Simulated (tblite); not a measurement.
**Geometry relaxation of C7H11ClSi**

- system: C7H11ClSi
- method: GFN2-xTB geometry optimisation, gas phase (tblite 0.8.0)

It belongs to a series of runs on one base structure; here: H on C replaced by Cl.

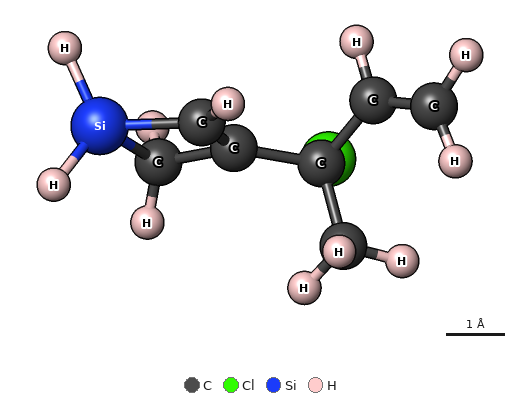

**Figure 1.** The input geometry (ball-and-stick view, seen at a tilt).

Input:
```
{"job": {"kind": "relax", "xc": "GFN2-xTB", "basis": "xTB"}, "charge": 0, "multiplicity": 1}
C     -2.734400     0.267100     1.229000
C     -1.841500    -0.445000     0.541100
C     -0.878100     0.020800    -0.527800
C     -0.973300     1.521600    -0.888900
Cl    -1.282100    -0.923400    -2.007200
C      0.627300    -0.310000    -0.123400
C      1.281700    -0.211200     1.069200
Si     2.940300    -0.798900     0.480200
C      1.817100    -0.793400    -1.027200
H     -3.365600    -0.203400     1.992300
H     -2.901300     1.327700     1.056000
H     -1.755800    -1.510900     0.799700
H     -0.269400     1.780100    -1.665100
H     -0.722500     2.140200    -0.017500
H     -1.978100     1.803700    -1.222000
H      0.935800     0.096200     2.070000
H      3.979800     0.255100     0.517000
H      3.301600    -2.148000     1.003100
H      2.121000    -0.082800    -1.801400
H      1.692200    -1.774900    -1.480300
```

The first line tells a small driver script what to run in tblite; the rest is the geometry in Å.

Run as:
```bash
OMP_NUM_THREADS=1 python <driver script> task.json out
```

Output:
```
step      E/eV     max force
  0    -728.61284    1.694
  1    -728.73113    1.025
  2    -728.80346    0.681
  3    -728.86099    0.826
  4    -728.92066    0.969
  5    -728.97581    0.734
  6    -729.01115    0.476
  7    -729.03097    0.322
  8    -729.04255    0.260
  9    -729.05096    0.175
 10    -729.05545    0.162
 11    -729.05856    0.153
 12    -729.06101    0.160
 13    -729.06321    0.115
 14    -729.06511    0.103
 15    -729.06656    0.088
 16    -729.06764    0.091
 17    -729.06852    0.072
 18    -729.06919    0.056
 19    -729.06971    0.043
 20    -729.07011    0.050
 21    -729.07044    0.045
 22    -729.07071    0.035
 23    -729.07094    0.033
 24    -729.07113    0.029
 25    -729.07131    0.035
 26    -729.07146    0.028
 27    -729.07159    0.024
 28    -729.07168    0.022
 29    -729.07176    0.021
 30    -729.07184    0.023
 31    -729.07195    0.028
 32    -729.07207    0.026
 33    -729.07219    0.027
 34    -729.07232    0.031
 35    -729.07247    0.037
 36    -729.07263    0.036
 37    -729.07278    0.033
 38    -729.07292    0.034
 39    -729.07304    0.029
 40    -729.07315    0.034
 41    -729.07327    0.030
 42    -729.07339    0.025
 43    -729.07350    0.024
 44    -729.07361    0.025
 45    -729.07372    0.030
 46    -729.07382    0.023
 47    -729.07393    0.028
 48    -729.07406    0.030
 49    -729.07421    0.028
 50    -729.07435    0.027
 51    -729.07446    0.025
 52    -729.07458    0.028
 53    -729.07474    0.032
 54    -729.07502    0.054
 55    -729.07544    0.071
 56    -729.07592    0.062
 57    -729.07635    0.038
 58    -729.07669    0.034
 59    -729.07699    0.041
 60    -729.07726    0.038
 61    -729.07748    0.031
 62    -729.07766    0.029
 63    -729.07784    0.033
 64    -729.07806    0.040
 65    -729.07825    0.034
 66    -729.07840    0.027
 67    -729.07852    0.026
 68    -729.07865    0.025
 69    -729.07883    0.028
 70    -729.07894    0.028
 71    -729.07906    0.027
 72    -729.07920    0.028
 73    -729.07939    0.029
 74    -729.07960    0.042
 75    -729.07980    0.049
 76    -729.08002    0.043
 77    -729.08032    0.053
 78    -729.08069    0.053
 79    -729.08102    0.040
 80    -729.08127    0.045
 81    -729.08148    0.031
 82    -729.08168    0.033
 83    -729.08185    0.027
 84    -729.08198    0.039
 85    -729.08212    0.037
 86    -729.08235    0.039
 87    -729.08269    0.044
 88    -729.08293    0.037
 89    -729.08317    0.033
 90    -729.08342    0.042
 91    -729.08380    0.048
 92    -729.08431    0.051
 93    -729.08484    0.049
 94    -729.08535    0.054
 95    -729.08598    0.056
 96    -729.08675    0.085
 97    -729.08719    0.088
 98    -729.08807    0.080
 99    -729.08861    0.054
100    -729.08911    0.036
101    -729.08958    0.056
102    -729.09020    0.052
103    -729.09058    0.031
104    -729.09074    0.028
105    -729.09085    0.028
106    -729.09095    0.040
107    -729.09111    0.030
108    -729.09146    0.020
109    -729.09156    0.023
110    -729.09165    0.021
111    -729.09173    0.019
112    -729.09184    0.024
113    -729.09194    0.028
114    -729.09200    0.022
115    -729.09204    0.016
116    -729.09207    0.014
117    -729.09211    0.014
118    -729.09213    0.010
119    -729.09216    0.011
120    -729.09218    0.012
121    -729.09220    0.012
122    -729.09222    0.010
123    -729.09224    0.009
```

Trajectory as extended XYZ (Å, eV, eV/Å), 5 of the 124 frames kept, from step=0 to step=123:
```
20
Properties=species:S:1:pos:R:3:forces:R:3 step=0 energy=-728.61284
C    -2.7344    0.2671    1.2290    0.1870  -0.1020  -0.2940
C    -1.8415   -0.4450    0.5411   -0.0180  -0.1280   0.5750
C    -0.8781    0.0208   -0.5278    1.5310   0.2370   0.6840
C    -0.9733    1.5216   -0.8889   -0.1850  -0.1150   0.5750
Cl   -1.2821   -0.9234   -2.0072    0.0680  -0.0690  -0.0480
C     0.6273   -0.3100   -0.1234    0.3710   0.0050   0.2480
C     1.2817   -0.2112    1.0692   -1.5380   0.3540   0.1470
Si    2.9403   -0.7989    0.4802    0.8870  -0.1930   0.7390
C     1.8171   -0.7934   -1.0272   -1.1080   0.2920  -0.4000
H    -3.3656   -0.2034    1.9923    0.3950   0.2710  -0.4880
H    -2.9013    1.3277    1.0560    0.0740  -0.3440   0.0870
H    -1.7558   -1.5109    0.7997    0.1010   0.4670  -0.3100
H    -0.2694    1.7801   -1.6651    0.1590  -0.1290  -0.2640
H    -0.7225    2.1402   -0.0175   -0.0710  -0.2940  -0.0790
H    -1.9781    1.8037   -1.2220    0.1910  -0.2680   0.0570
H     0.9358    0.0962    2.0700   -0.2550  -0.1210  -0.8080
H     3.9798    0.2551    0.5170   -0.0930  -0.3920  -0.0230
H     3.3016   -2.1480    1.0031    0.0650   0.5020  -0.2260
H     2.1210   -0.0828   -1.8014   -0.4030  -0.1340  -0.0050
H     1.6922   -1.7749   -1.4803   -0.3570   0.1600  -0.1650
20
Properties=species:S:1:pos:R:3:forces:R:3 step=31 energy=-729.07195
C    -2.6526    0.2662    1.1825    0.0000   0.0080   0.0110
C    -1.7418   -0.4594    0.5611    0.0000   0.0060   0.0070
C    -0.7890    0.0193   -0.4919    0.0100  -0.0030   0.0090
C    -0.9180    1.4938   -0.8545   -0.0020  -0.0010  -0.0040
Cl   -1.2052   -0.9375   -1.9870   -0.0040  -0.0040  -0.0020
C     0.6211   -0.2964   -0.0976   -0.0020  -0.0160  -0.0130
C     1.1870   -0.2054    1.1137   -0.0160  -0.0040  -0.0090
Si    2.8847   -0.7694    0.5177   -0.0030  -0.0030  -0.0190
C     1.7213   -0.7572   -1.0198    0.0050   0.0020   0.0090
H    -3.2933   -0.1694    1.9299   -0.0090  -0.0100   0.0020
H    -2.8009    1.3136    0.9873    0.0050   0.0120  -0.0020
H    -1.6339   -1.5113    0.7928    0.0040   0.0040   0.0050
H    -0.2219    1.7392   -1.6531    0.0060  -0.0030  -0.0050
H    -0.6807    2.1046    0.0142    0.0040  -0.0090   0.0080
H    -1.9276    1.7159   -1.1905   -0.0100   0.0120  -0.0130
H     0.7060    0.0995    2.0291   -0.0090  -0.0060   0.0050
H     3.9667    0.2123    0.5067   -0.0020   0.0030   0.0080
H     3.3335   -2.0874    0.9599    0.0130   0.0060   0.0000
H     1.9359   -0.0445   -1.8152   -0.0040  -0.0190   0.0080
H     1.5036   -1.7157   -1.4883    0.0130   0.0250  -0.0040
20
Properties=species:S:1:pos:R:3:forces:R:3 step=62 energy=-729.07766
C    -2.6443    0.3403    1.1978   -0.0040  -0.0110  -0.0080
C    -1.7607   -0.4308    0.5911   -0.0060  -0.0030  -0.0130
C    -0.7999   -0.0118   -0.4790   -0.0040   0.0070  -0.0150
C    -0.8912    1.4540   -0.8859   -0.0040   0.0170  -0.0090
Cl   -1.2435   -0.9976   -1.9504   -0.0090  -0.0170   0.0220
C     0.6034   -0.3519   -0.0895   -0.0010   0.0020   0.0190
C     1.1485   -0.3561    1.1344    0.0140   0.0030   0.0130
Si    2.8835   -0.7524    0.5113    0.0160  -0.0030   0.0080
C     1.7272   -0.7080   -1.0295   -0.0080   0.0100   0.0030
H    -3.3009   -0.0598    1.9519    0.0120   0.0140   0.0080
H    -2.7569    1.3883    0.9794   -0.0020  -0.0210  -0.0010
H    -1.6833   -1.4794    0.8491   -0.0180   0.0060   0.0020
H    -0.1815    1.6597   -1.6834    0.0090   0.0010  -0.0110
H    -0.6508    2.0864   -0.0338    0.0170  -0.0140   0.0140
H    -1.8912    1.6904   -1.2405   -0.0140  -0.0010  -0.0070
H     0.6467   -0.1526    2.0669   -0.0070   0.0050  -0.0070
H     3.8533    0.3399    0.5753    0.0100  -0.0200   0.0070
H     3.4698   -2.0427    0.8645   -0.0030   0.0080  -0.0070
H     1.9129    0.0473   -1.7909   -0.0020   0.0080  -0.0060
H     1.5540   -1.6525   -1.5416    0.0070   0.0090  -0.0130
20
Properties=species:S:1:pos:R:3:forces:R:3 step=92 energy=-729.08431
C    -2.6328    0.4123    1.2103   -0.0090   0.0040   0.0070
C    -1.7734   -0.4075    0.6340    0.0080   0.0110   0.0130
C    -0.8078   -0.0550   -0.4546   -0.0040  -0.0420  -0.0280
C    -0.8984    1.3809   -0.9558   -0.0040  -0.0040   0.0160
Cl   -1.2601   -1.1452   -1.8523    0.0080   0.0100  -0.0110
C     0.6005   -0.3720   -0.0654   -0.0030   0.0300   0.0060
C     1.1397   -0.4607    1.1583   -0.0080   0.0010  -0.0250
Si    2.8871   -0.7647    0.5153    0.0130   0.0120   0.0050
C     1.7477   -0.5718   -1.0261   -0.0440   0.0090   0.0080
H    -3.3023    0.0651    1.9784    0.0060  -0.0080   0.0180
H    -2.7112    1.4542    0.9538   -0.0020   0.0060  -0.0060
H    -1.7337   -1.4484    0.9292    0.0140   0.0130  -0.0010
H    -0.2213    1.5244   -1.7937   -0.0120  -0.0070  -0.0230
H    -0.6074    2.0575   -0.1557    0.0050   0.0260   0.0300
H    -1.9103    1.6143   -1.2763   -0.0080  -0.0120  -0.0280
H     0.6277   -0.3476    2.1008   -0.0030  -0.0280  -0.0180
H     3.8572    0.3118    0.7074    0.0090  -0.0150   0.0080
H     3.4646   -2.0879    0.7338    0.0080   0.0070  -0.0040
H     1.9073    0.2897   -1.6729    0.0470   0.0000   0.0120
H     1.6217   -1.4388   -1.6713   -0.0210  -0.0140   0.0210
20
Properties=species:S:1:pos:R:3:forces:R:3 step=123 energy=-729.09224
C    -2.5859    0.5304    1.2404   -0.0030  -0.0010  -0.0020
C    -1.7581   -0.3436    0.6982    0.0030  -0.0010   0.0040
C    -0.8152   -0.0874   -0.4355   -0.0010   0.0040   0.0000
C    -0.9489    1.2828   -1.0847   -0.0010   0.0010   0.0010
Cl   -1.2542   -1.3283   -1.7137    0.0060   0.0000   0.0000
C     0.5995   -0.3651   -0.0415   -0.0050   0.0010   0.0040
C     1.1128   -0.6566    1.1617   -0.0050   0.0010   0.0000
Si    2.8834   -0.8079    0.5285    0.0000  -0.0030  -0.0020
C     1.7779   -0.3594   -0.9852   -0.0040   0.0000  -0.0020
H    -3.2304    0.2503    2.0564    0.0020   0.0030   0.0010
H    -2.6609    1.5515    0.9092    0.0030  -0.0020   0.0010
H    -1.7221   -1.3594    1.0695   -0.0050  -0.0020   0.0010
H    -0.3197    1.3380   -1.9695    0.0030  -0.0010   0.0080
H    -0.6313    2.0487   -0.3791   -0.0070   0.0000  -0.0050
H    -1.9793    1.4655   -1.3800    0.0020  -0.0010  -0.0010
H     0.5775   -0.7408    2.0936    0.0010   0.0000  -0.0050
H     3.8343    0.2197    0.9474    0.0030   0.0010  -0.0010
H     3.4806   -2.1403    0.5137    0.0020   0.0000   0.0020
H     1.9484    0.6091   -1.4522    0.0050   0.0020   0.0000
H     1.6865   -1.0966   -1.7803    0.0000  -0.0020  -0.0040
```

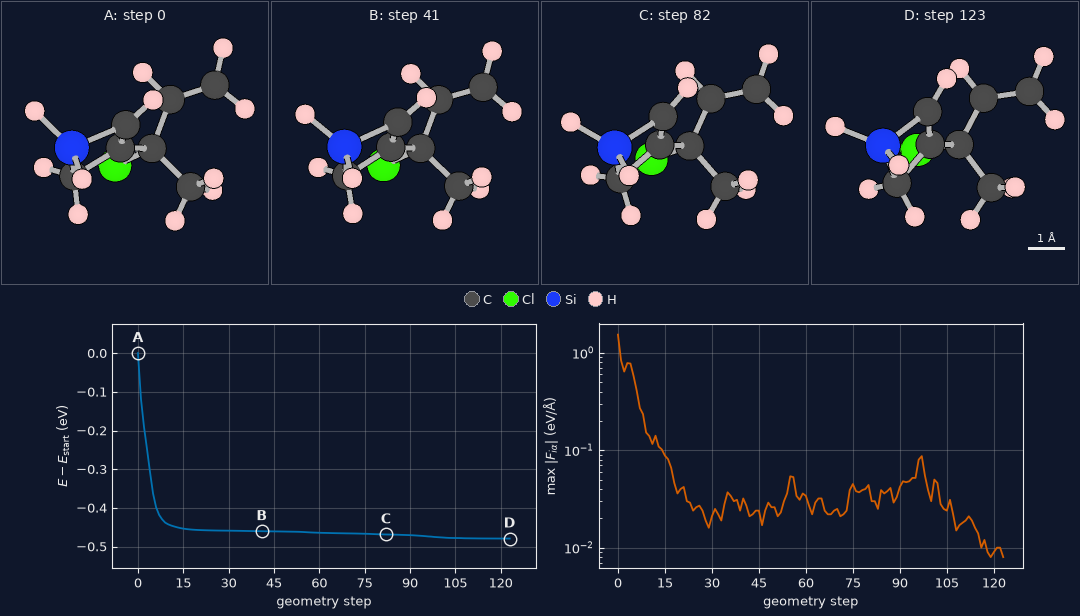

**Figure 2.** Frames of the relaxation (ball-and-stick view, seen at a tilt) above the curves, on which the letters mark them (steps are counted from 0).

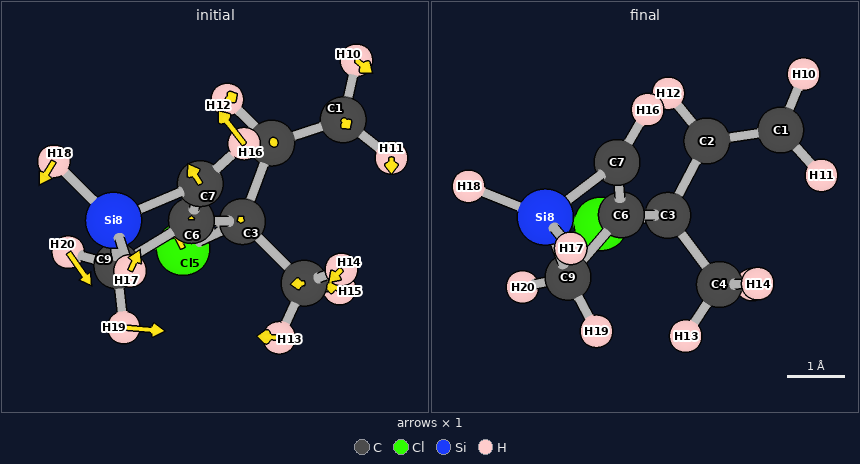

**Figure 3.** Before (left) and after (right) the relaxation, at one scale (ball-and-stick view, seen at a tilt). The yellow arrows give the displacements, at true length. After 123 geometry steps the energy has fallen by 0.479 eV. Largest force component: 1.5 eV/Å at the start, 0.008 eV/Å at the end. The atom that moves furthest after the best rigid fit is H16 (0.92 Å). Largest moves by element: H 0.92 Å, C 0.49 Å, Cl 0.49 Å, Si 0.07 Å. Among the contacts that change: C3–C6 1.593 → 1.495 Å, C6–C9 1.570 → 1.510 Å, Si8–C9 1.880 → 1.927 Å, C3–Cl5 1.801 → 1.835 Å. Among the angles that change: Si8–C7–H16 131.1° → 138.6°, C7–C6–C9 99.3° → 105.3°, H17–Si8–H18 117.7° → 112.2°. (Atoms are counted from 1 in the order of the input.)

Results in brief:

| quantity | value |
| --- | --- |
| outcome | converged |
| total energy | −729.0922 eV |
| hardware | 1 CPU thread, shared host |
| wall time | 1.2 s |
| peak memory | 0.18 GiB |

Hardware used: one thread of Arm Neoverse V1. The machine was shared with other jobs.
